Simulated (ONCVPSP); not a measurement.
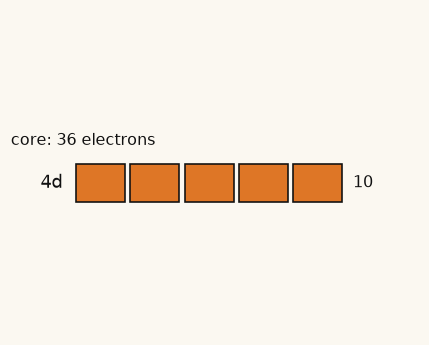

The valence shells of the reference configuration: a box for each of the 2l + 1 orbitals, shaded by the share of the shell that is filled, with the electron count at the right.

Pseudopotential generation, with input and output: Pd

Palladium (Pd, Z = 46), core [Kr], reference valence 4d10, valence charge 10. Level asked for: ONCV potential, PBE, scalar-relativistic, made with ONCVPSP 4.0.1.

### The input
```
# ATOM AND REFERENCE CONFIGURATION
# atsym  z   nc   nv     iexc    psfile
  Pd 46.00    8    1        4      upf
#
#   n    l    f
    1    0    2.00
    2    0    2.00
    2    1    6.00
    3    0    2.00
    3    1    6.00
    3    2   10.00
    4    0    2.00
    4    1    6.00
    4    2   10.00
#
# PSEUDOPOTENTIAL AND OPTIMIZATION
# lmax
    2
#
#   l,   rc,      ep,       ncon, nbas, qcut
    0    1.35    0.44    4    7    4.20
    1    1.45    0.40    4    7    6.50
    2    1.35    0.00    4    7    6.80
#
# LOCAL POTENTIAL
# lloc, lpopt,  rc(5),   dvloc0
    0    5    1.35    0.00
#
# VANDERBILT-KLEINMAN-BYLANDER PROJECTORs
# l, nproj, debl
    0    0    1.90
    1    2    1.30
    2    2    2.50
#
# MODEL CORE CHARGE
# icmod, fcfact, rcfact
    1    0.45    0.00
#
# LOG DERIVATIVE ANALYSIS
# epsh1, epsh2, depsh
   -2.00    5.00    0.02
#
# OUTPUT GRID
# rlmax, drl
    6.00    0.01
#
# TEST CONFIGURATIONS
# ncnf
    4
# nvcnf
#   n    l    f
    1
    4    2    9.00
#
    1
    4    2    8.00
#
    1
    4    2    7.00
#
    1
    4    2    6.00
#
```

Hardware: 1 CPU thread, shared host.

Run as:
```bash
oncvpsp.x < Pd.dat > Pd.out
```

### Log (extracts)
```
ONCVPSP  (Optimized Norm-Conservinng Vanderbilt PSeudopotential)
scalar-relativistic version 4.0.1

#   n    l    f        energy (Ha)
    1    0    2.00    -8.8809807E+02
    2    0    2.00    -1.2966141E+02
    2    1    6.00    -1.1624568E+02
    3    0    2.00    -2.3374806E+01
    3    1    6.00    -1.8965080E+01
    3    2   10.00    -1.1962057E+01
    4    0    2.00    -3.1358850E+00
    4    1    6.00    -1.8815280E+00
    4    2   10.00    -1.4875187E-01

Reference configufation results
  iterations    33
  all-electron total energy (Ha)   -5.04589139D+03

Begin loop to  construct optimized pseudo wave functions
and semi-local pseudopoentials for all angular momenta

   Wellstate for l =  0  n =  6
     eigenvalue =   0.4400
     asymptotic potential =   0.9400
     half-point radius =  6.1908

Calculating optimized projector #   1

 for l=   0

    Fraction of norm inside rc  0.025192
    Optimizing pswf for qcut=   4.21 a_B^-1,  ecut=   8.88 Ha

optimize: ERROR ps0norm > uunorm, code will stop
```

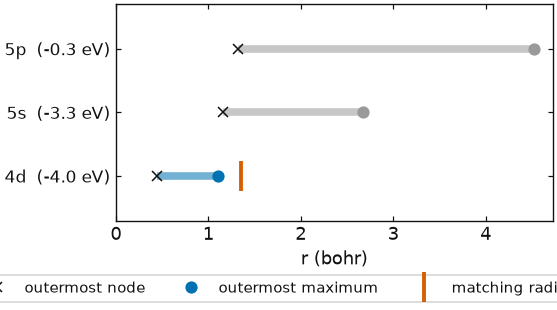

Outer shells of the all-electron reference atom: each bar runs from the outermost node (or the nucleus) to the outermost maximum of u(r); the tick is the radius chosen for the pseudo-wave. Shells without a tick have no pseudo-wave of their own. Levels, nodes and maxima are from ld1.x, scalar-relativistic.

- Radii against the shells: 4d: 1.35 bohr, outside the maximum.

### Outcome

- outcome: ended with an error

### Diagnosis

The generator stopped with the message “optimize: ERROR ps0norm > uunorm, code will stop”. In words: the continuity conditions at rc already need more norm inside rc than the all-electron wave has, so norm conservation cannot be met. It was at work on the s channel when it stopped.

The ONCVPSP run behind this lasted 0.23 s of wall time on one thread (processor not recorded).
